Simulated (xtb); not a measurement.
**C3H9BGe (SMILES [BH2][GeH]([CH3])[CH]=C): GFN-FF**

Aim: the energy change on altering one bond length of C3H9BGe at GFN-FF, from 2 runs. 

Program for the calculation: xtb 6.7.1.

16 further runs of the same task are left out: 16 set aside as unsound or not needed.

## 1. Starting point

C3H9BGe has 14 atoms, charge 0, and is taken as a singlet. SMILES: `[BH2][GeH]([CH3])[CH]=C`. The shape comes from GFN2-xTB, which is rough for such elements, and wasn't checked as a minimum. This is one conformer, not always the lowest.

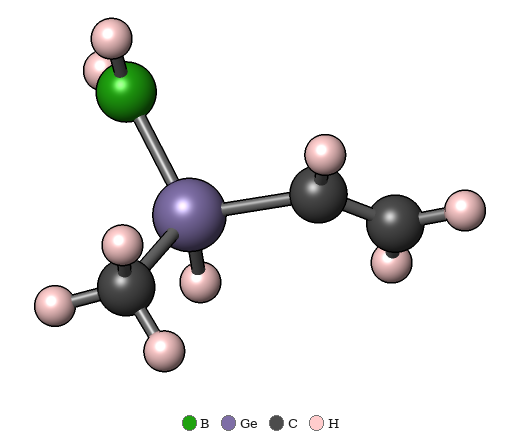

Viewed from a chosen angle; boron green, germanium purple, carbon dark grey, hydrogen pink.

## 2. Energy and gradient at GFN-FF

File mol.xyz:

```xyz
14
start
B     -1.59919    -0.49012     1.58383
Ge    -0.10675    -0.55764     0.23644
C      1.69654    -0.35827     1.05286
C     -0.26279     0.92276    -1.05060
C     -0.45593     0.78410    -2.35017
H     -1.67245     0.41068     2.32267
H     -2.41816    -1.31729     1.65232
H     -0.04026    -1.80237    -0.62702
H      1.75386     0.57498     1.60760
H      2.47023    -0.34926     0.29107
H      1.90529    -1.17270     1.74121
H     -0.18998     1.92161    -0.63554
H     -0.54023     1.62572    -3.02299
H     -0.54016    -0.19220    -2.80169
```

Command:

```console
xtb mol.xyz --gff --grad -P 1 > out.txt
```

What it wrote, shortened:

```text
* xtb version 6.7.1
[...]
         ::                     SUMMARY                     ::
         :::::::::::::::::::::::::::::::::::::::::::::::::::::
         :: total energy              -1.802744192582 Eh    ::
         :: gradient norm              0.022467672896 Eh/a0 ::
         ::.................................................::
         :: bond energy               -1.871275601265 Eh    ::
         :: angle energy               0.007033669176 Eh    ::
         :: torsion energy             0.000935633303 Eh    ::
         :: repulsion energy           0.077836386885 Eh    ::
         :: electrostat energy        -0.010690164491 Eh    ::
         :: dispersion energy         -0.006579574613 Eh    ::
         :: HB energy                  0.000000000000 Eh    ::
         :: XB energy                  0.000000000000 Eh    ::
         :: bonded atm energy         -0.000004541576 Eh    ::
         :: external energy            0.000000000000 Eh    ::
         :: add. restraining           0.000000000000 Eh    ::
         :: total charge              -0.000000000000 e     ::
[...]
molecular dipole:
                 x           y           z       tot (Debye)
 q only:        0.068      -0.033       0.040       0.217
           -------------------------------------------------
          | TOTAL ENERGY               -1.802744192582 Eh   |
          | GRADIENT NORM               0.022467672896 Eh/α |
           -------------------------------------------------
########################################################################
[WARNING] Runtime exception occurred
-1- gfnff_setup: Could not read topology file.
########################################################################
[...]
```

Standard error:

```text
normal termination of xtb
```

Run time: 0.021 s. Hardware: 1 thread of Intel Xeon Platinum 8259CL at 2.50GHz (Skylake/Cascade Lake), shared host.

## 3. The distorted shape at the same level

File .CHRG:

```
0
```

File .UHF:

```
0
```

File in.coord:

```
$coord angs
    -1.6101100    -0.6399310     1.5215780  B
    -0.1176700    -0.7074510     0.1741880  Ge
     1.6856200    -0.5080810     0.9906080  C
    -0.2737100     0.7729490    -1.1128520  C
    -0.4668500     0.6342890    -2.4124220  C
    -1.6833700     0.2608690     2.2604180  H
    -2.4290800    -1.4671010     1.5900680  H
    -0.0511800    -1.9521810    -0.6892720  H
     1.7429400     0.4251690     1.5453480  H
     2.4593100    -0.4990710     0.2288180  H
     1.8943700    -1.3225110     1.6789580  H
    -0.1899800     1.9216100    -0.6355400  H
    -0.5511500     1.4759090    -3.0852420  H
    -0.5510800    -0.3420110    -2.8639420  H
$end
```

Command:

```console
xtb in.coord --grad --gff --parallel 1 | tee out.txt
```

What it wrote, shortened:

```text
* xtb version 6.7.1
[...]
         ::                     SUMMARY                     ::
         :::::::::::::::::::::::::::::::::::::::::::::::::::::
         :: total energy              -1.786397730929 Eh    ::
         :: gradient norm              0.131075007200 Eh/a0 ::
         ::.................................................::
         :: bond energy               -1.848571361423 Eh    ::
         :: angle energy               0.006997850307 Eh    ::
         :: torsion energy             0.000934574472 Eh    ::
         :: repulsion energy           0.071439817754 Eh    ::
         :: electrostat energy        -0.010629170275 Eh    ::
         :: dispersion energy         -0.006570816757 Eh    ::
         :: HB energy                  0.000000000000 Eh    ::
         :: XB energy                  0.000000000000 Eh    ::
         :: bonded atm energy          0.000001374994 Eh    ::
         :: external energy            0.000000000000 Eh    ::
         :: add. restraining           0.000000000000 Eh    ::
         :: total charge               0.000000000000 e     ::
[...]
molecular dipole:
                 x           y           z       tot (Debye)
 q only:        0.069      -0.045       0.042       0.234
           -------------------------------------------------
          | TOTAL ENERGY               -1.786397730929 Eh   |
          | GRADIENT NORM               0.131075007200 Eh/α |
           -------------------------------------------------
########################################################################
[WARNING] Runtime exception occurred
-1- gfnff_setup: Could not read topology file.
########################################################################
[...]
```

Standard error:

```text
normal termination of xtb
```

Run time: 0.026 s. Hardware: 1 thread of Intel Xeon Platinum 8259CL at 2.50GHz (Skylake/Cascade Lake), shared host.

## 4. Results

At GFN-FF:

| quantity | value |
| --- | --- |
| first shape: steric energy (arbitrary zero) | -1.80274 Eh |
| first shape: dipole moment (from atomic charges) | 0.22 D |
| first shape: dispersion energy | -17.27 kJ/mol |
| first shape: largest force on an atom | 0.741 eV/Å |
| distorted shape: steric energy (arbitrary zero) | -1.78640 Eh |
| distorted shape: dipole moment (from atomic charges) | 0.23 D |
| distorted shape: dispersion energy | -17.25 kJ/mol |
| distorted shape: largest force on an atom | 4.970 eV/Å |
| energy change with the C4–H12 bond stretched from 1.084 to 1.247 Å | 0.445 eV |

With the C4–H12 bond stretched from 1.084 to 1.247 Å the energy rises by 0.44 eV (42.9 kJ/mol). The first shape isn't relaxed at this level, so the change isn't measured from a minimum. The largest force (first shape) is 0.74 eV/Å: the shape isn't a stationary point for this species at this level.
